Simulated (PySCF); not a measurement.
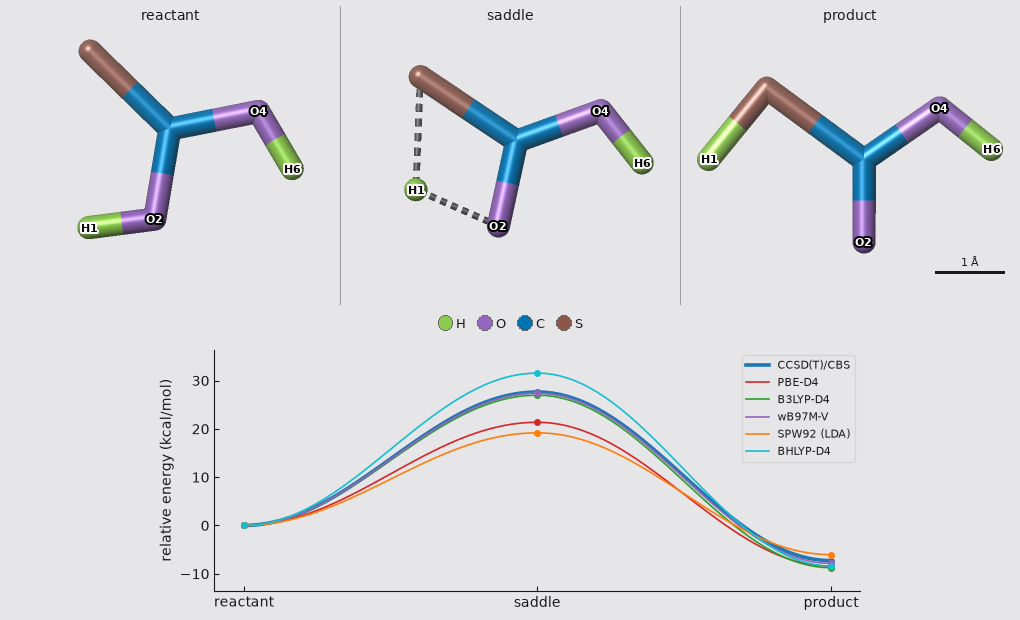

A reaction step of CH2O2S, with its energy diagram. A stick model, seen face on. Dashed sticks mark bonds that form or break.

Stationary points at PBE0-D4/def2-TZVP, single-point energies with CCSD(T)/CBS, PBE-D4, B3LYP-D4, wB97M-V, SPW92 (LDA), BHLYP-D4 (def2-TZVPP where no basis is named; PySCF 2.14.0). The energies are electronic, without zero-point or thermal terms, and both ends are the minima reached downhill from the saddle, with any fragments still in contact. CCSD(T)/CBS stands for a frozen-core estimate: MP2 correlation extrapolated from def2-TZVPP and def2-QZVPP, CCSD(T) minus MP2 from the smaller set.

Question: What happens, and what does it cost?

Answer: From the reactant over the saddle to the product, a bond forms: H–S (2.58 → 1.65 → 1.34 Å). A bond breaks: H–O (0.97 → 1.32 → 2.57 Å). The saddle has one imaginary mode, 1689i cm⁻¹. With CCSD(T)/CBS the barrier is 27.6 kcal/mol from the reactant and 34.9 kcal/mol from the product, and the product lies 7.3 kcal/mol below the reactant.

```
      level  barrier from the reactant (kcal/mol)  barrier from the product (kcal/mol)  the product less the reactant (kcal/mol)
CCSD(T)/CBS                                  27.6                                 34.9                                      −7.3
     PBE-D4                                  21.4                                 29.8                                      −8.4
   B3LYP-D4                                  27.0                                 35.7                                      −8.7
    wB97M-V                                  27.4                                 35.2                                      −7.8
SPW92 (LDA)                                  19.2                                 25.2                                      −6.0
   BHLYP-D4                                  31.5                                 39.9                                      −8.4
```

Against CCSD(T)/CBS, wB97M-V comes closest on the barrier from the reactant (−0.2 kcal/mol) and SPW92 (LDA) misses most (−8.5 kcal/mol).

Timing: 18 of the runs behind this (PySCF; inputs of 6 atoms) took 3.7 s to 1.8 min of wall time each (median 5.9 s), on 4 threads of Intel Xeon at 2.6 GHz. Of these: B3LYP-D4/def2-TZVPP (3 runs), 5.2 to 6 s each; BHLYP-D4/def2-TZVPP (3 runs), 5.5 to 5.8 s each; PBE-D4/def2-TZVPP (3 runs), 5.8 to 6.5 s each; PBE0-D4/def2-TZVP vibrational analysis (3 runs), 68 to 70 s each; wB97M-V/def2-TZVPP (3 runs), 98 s to 1.8 min each. Each time covers all that its run computed. The hosts were shared with other jobs, which can slow a run.
